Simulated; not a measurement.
## Run report: ZnS, single-point calculation

ZnS (F-43m, 2 atoms in the cell), set up with DFT, PBE, uspp.

The structure was built on a prototype by a generator. The geometry comes from this level: r2SCAN.

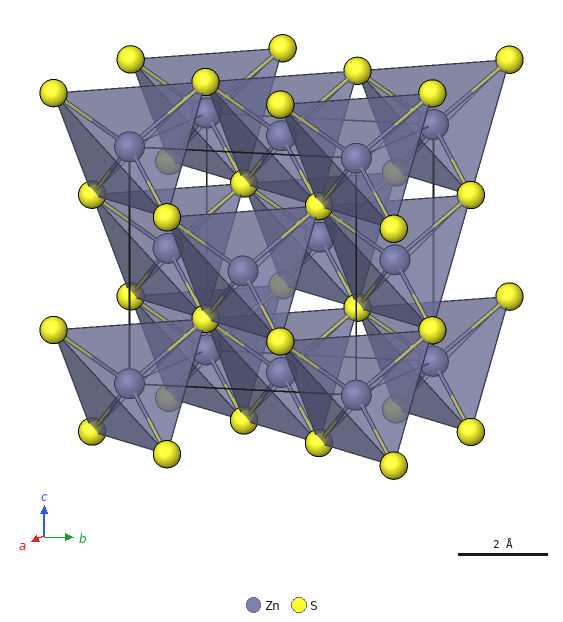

Fig. 1: The input geometry (polyhedral view of the cell 4 times as large as that of the calculation, set on its symmetry axes, seen slightly off an axis; polyhedra are completed across the faces of the cell). An atom can appear more than once, as a periodic image.

Input:
```yaml
crystal:
  lattice:
    - [0.0, 2.6940858343, 2.6940858343]
    - [2.6940858343, 0.0, 2.6940858343]
    - [2.6940858343, 2.6940858343, 0.0]
  atoms:
    - { symbol: Zn, position: [0.0, 0.0, 0.0] }
    - { symbol: S, position: [0.25, 0.25, 0.25] }
kpoints:
  mp_grid: { grid: [6, 6, 6] }
hamiltonian:
  xc: pbe
  pseudopotentials: { kind: uspp }
scf:
  occupations: { method: fixed }
  n_extra_bands: 4
output:
  forces: true
  stress: true
  eigenvalues: true
```

Command:
```bash
dft run input.yaml --threads 4 --pin off --max-ram 3686MiB --backend cpu --events-out ev --progress --plain --runs-dir out
```

Log:
```
Error: YAML parse error: error: line 13 column 29: unknown variant `uspp`, expected one of nc, nc_fr, paw, paw_fr, all_electron
  --> <input>:13:29
   |
11 | hamiltonian:
12 |   xc: pbe
13 |   pseudopotentials: { kind: uspp }
   |                             ^ unknown variant `uspp`, expected one of nc, nc_fr, paw, paw_fr, all_electron
14 | scf:
15 |   occupations: { method: fixed }
   |
```

What the run reported:

| quantity | value |
| --- | --- |
| outcome | refused by the program |
| space group (tolerance 0.01 Å) | F-43m (216) |
| hardware | 4 threads of Arm Neoverse N1, 112 GiB of memory available, shared host |

Diagnosis:

Some settings of this run were drawn to be unusual or wrong. The program refused the input: “YAML parse error: error: line 13 column 29: unknown variant `uspp`, expected one of nc, nc_fr, paw, paw_fr, all_electron --> <input>:13:29 | 11 | hamiltonian: 12 | xc: pbe 13 | pseudopotentials: { kind: uspp } | ^ unknown variant `uspp`, expected one of nc, nc_fr, paw, paw_fr, all_electron 14 | scf: 15 | occupations: …”

The run behind this (2 atoms in its input) lasted 0.03 s of wall time on 4 threads of Arm Neoverse N1. The machine was shared, and the program was a development build.
